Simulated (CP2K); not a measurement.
# GeSe (Germanium monoselenide) at PM3

What is the energy change on altering one bond length of GeSe (Germanium monoselenide) at PM3? 

The calculation is run with CP2K 2026.2.

13 further runs of the same task are left out: 11 that didn't finish, 2 set aside as unsound or not needed.

## Step 1: The molecule

The species is GeSe (2 atoms), meant as a singlet with charge 0. As SMILES, `[Ge-]#[Se+]`. Geometry: the measured bond length.

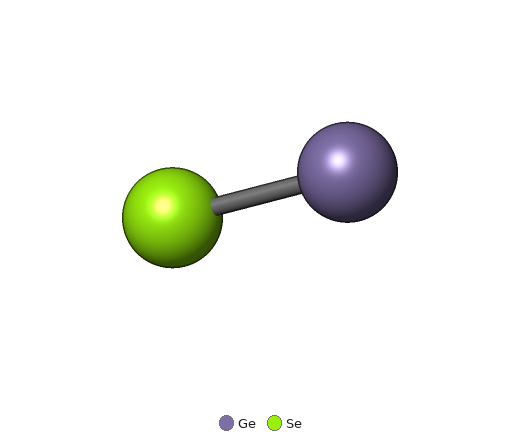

The structure, seen from a chosen angle (germanium purple, selenium green).

## Step 2: The energy at PM3

molecule.pdb reads:

```
HETATM    1 Ge   MOL A   1       0.000   0.000   0.000  1.00  0.00          GE
HETATM    2 Se   MOL A   1       0.000   0.000   2.135  1.00  0.00          SE
END
```

mol.inp reads:

```
&GLOBAL
   PROJECT_NAME mol
   RUN_TYPE ENERGY
   PRINT_LEVEL MEDIUM
&END GLOBAL

&FORCE_EVAL
   METHOD QUICKSTEP
   &DFT
      &QS
         METHOD PM3
         EPS_DEFAULT 1.0E-10
         &SE
            &COULOMB
               CUTOFF [angstrom] 50
               RC_RANGE [angstrom] 0
            &END COULOMB
            &EXCHANGE
               CUTOFF [angstrom] 50
               RC_RANGE [angstrom] 0
            &END EXCHANGE
         &END SE
      &END QS
      &POISSON
         PERIODIC NONE
         POISSON_SOLVER ANALYTIC
      &END POISSON
      &SCF
         SCF_GUESS ATOMIC
         EPS_SCF 1.0E-06
         MAX_SCF 40
         &OT
            MINIMIZER DIIS
            PRECONDITIONER FULL_SINGLE_INVERSE
         &END OT
         &OUTER_SCF
            EPS_SCF 1.0E-06
            MAX_SCF 10
         &END OUTER_SCF
      &END SCF
      &PRINT
         &MOMENTS
            PERIODIC F
            REFERENCE COM
            MAX_MOMENT 1
         &END MOMENTS
         &MO_CUBES
            NLUMO 1
            NHOMO -1
            WRITE_CUBE F
         &END MO_CUBES
         &HIRSHFELD OFF
         &END HIRSHFELD
      &END PRINT
   &END DFT
   &SUBSYS
      &CELL
         ABC 8 8 10.1
         PERIODIC NONE
      &END CELL
      &TOPOLOGY
         COORD_FILE_NAME molecule.pdb
         COORD_FILE_FORMAT PDB
         CONN_FILE_FORMAT OFF
         &CENTER_COORDINATES
         &END CENTER_COORDINATES
      &END TOPOLOGY
   &END SUBSYS
&END FORCE_EVAL
```

The run is started by

```
$ OMP_NUM_THREADS=1 cp2k.psmp -i mol.inp > mol.out 2>&1
```

The program printed:

```text
CP2K| version string:                                       CP2K version 2026.2
[...]
 GLOBAL| Method name                                                        CP2K
[...]
 GLOBAL| Run type                                                         ENERGY
[...]
                             - Atoms:                                          2
[...]
                             - Spherical basis functions:                      8
[...]
 Number of electrons:                                                         10
[...]
     1 OT DIIS     0.80E-01    0.0     0.26822143        -9.8556497595 -9.86E+00
[...]
    35 OT DIIS     0.80E-01    0.0     0.00000095       -10.2858538234 -9.06E-12
  *** SCF run converged in    35 steps ***
  Core-core repulsion energy [eV]:                            112.44448874931061
  Core Hamiltonian energy [eV]:                              -463.19332673742912
  Two-electron integral energy [eV]:                          141.71304261663761
  Electronic energy [eV]:                                    -392.33680542911031
  Total energy [eV]:                                         -279.89231667979971
  Atomic reference energy [eV]:                               283.02616979556694
  Heat of formation [kcal/mol]:                                72.26837540010607
[...]
 SE_DIPOLE| Moment [Debye]          0.00001775      -0.00000021       5.12227531
 SE_DIPOLE| Derivative [a.u.]       0.00000000       0.00000000       0.00000000
 *** WARNING in qs_scf_post_se.F:140 :: Printing of MO cube files not ***
 *** implemented for Semi-Empirical method.                           ***
 ENERGY| Total FORCE_EVAL ( QS ) energy [hartree]            -10.285853823357190
[...]
```

Wall time 0.38 s (1 thread of Arm Neoverse V2, shared host).

## Step 3: The distorted shape

molecule.pdb reads:

```
HETATM    1 Ge   MOL A   1       0.000   0.000  -0.320  1.00  0.00          GE
HETATM    2 Se   MOL A   1       0.000   0.000   2.135  1.00  0.00          SE
END
```

calc.inp reads:

```
&GLOBAL
  PROJECT_NAME calc
  RUN_TYPE ENERGY
  PRINT_LEVEL MEDIUM
&END GLOBAL

&FORCE_EVAL
  METHOD QUICKSTEP
  &DFT
    ! Quickstep
    &QS
      METHOD PM3
      EPS_DEFAULT 1.0E-10
      &SE
        &COULOMB
          CUTOFF [angstrom] 50
          RC_RANGE [angstrom] 0
        &END COULOMB
        &EXCHANGE
          CUTOFF [angstrom] 50
          RC_RANGE [angstrom] 0
        &END EXCHANGE
      &END SE
    &END QS
    ! cluster boundary conditions
    &POISSON
      PERIODIC NONE
      POISSON_SOLVER ANALYTIC
    &END POISSON
    &SCF
      SCF_GUESS ATOMIC
      EPS_SCF 1.0E-06
      MAX_SCF 40
      &OT
        MINIMIZER DIIS
        PRECONDITIONER FULL_SINGLE_INVERSE
      &END OT
      &OUTER_SCF
        EPS_SCF 1.0E-06
        MAX_SCF 10
      &END OUTER_SCF
    &END SCF
    ! extra output
    &PRINT
      &MOMENTS
        PERIODIC F
        REFERENCE COM
        MAX_MOMENT 1
      &END MOMENTS
      &MO_CUBES
        NLUMO 1
        NHOMO -1
        WRITE_CUBE F
      &END MO_CUBES
      &HIRSHFELD OFF
      &END HIRSHFELD
    &END PRINT
  &END DFT
  &SUBSYS
    &CELL
      ABC 8 8 10.5
      PERIODIC NONE
    &END CELL
    &TOPOLOGY
      COORD_FILE_NAME molecule.pdb
      COORD_FILE_FORMAT PDB
      CONN_FILE_FORMAT OFF
      &CENTER_COORDINATES
      &END CENTER_COORDINATES
    &END TOPOLOGY
  &END SUBSYS
&END FORCE_EVAL
```

The run is started by

```
$ OMP_NUM_THREADS=1 cp2k.psmp calc.inp > calc.out
```

The program printed:

```text
CP2K| version string:                                       CP2K version 2026.2
[...]
 GLOBAL| Method name                                                        CP2K
[...]
 GLOBAL| Run type                                                         ENERGY
[...]
                             - Atoms:                                          2
[...]
                             - Spherical basis functions:                      8
[...]
 Number of electrons:                                                         10
[...]
     1 OT DIIS     0.80E-01    0.0     0.25031457        -9.8620680455 -9.86E+00
[...]
     1 OT DIIS     0.80E-01    0.0     0.00000076       -10.2795410214 -1.68E-11
  *** SCF run converged in     1 steps ***
  Core-core repulsion energy [eV]:                            103.42445168274138
  Core Hamiltonian energy [eV]:                              -462.73695087741572
  Two-electron integral energy [eV]:                          159.18392518615772
  Electronic energy [eV]:                                    -383.14498828433682
  Total energy [eV]:                                         -279.72053660159543
  Atomic reference energy [eV]:                               283.02616979556694
  Heat of formation [kcal/mol]:                                76.22971842395984
[...]
 SE_DIPOLE| Moment [Debye]          0.00000648       0.00000332       7.05112692
 SE_DIPOLE| Derivative [a.u.]       0.00000000       0.00000000       0.00000000
 *** WARNING in qs_scf_post_se.F:140 :: Printing of MO cube files not ***
 *** implemented for Semi-Empirical method.                           ***
 ENERGY| Total FORCE_EVAL ( QS ) energy [hartree]            -10.279541021365574
[...]
```

Wall time 0.4 s (1 thread of Arm Neoverse V2, shared host).

## Step 4: Results

At PM3:

| quantity | value |
| --- | --- |
| first shape: total energy | -10.28585 Eh |
| first shape: dipole moment | 5.12 D |
| first shape: heat of formation | 72.3 kcal/mol |
| distorted shape: total energy | -10.27954 Eh |
| distorted shape: dipole moment | 7.05 D |
| distorted shape: heat of formation | 76.2 kcal/mol |
| energy change with the Ge1–Se2 bond stretched from 2.135 to 2.455 Å | 0.172 eV |

In words: With the Ge1–Se2 bond stretched from 2.135 to 2.455 Å the energy rises by 0.17 eV (4.0 kcal/mol). The first shape isn't relaxed at this level, so the change isn't measured from a minimum.
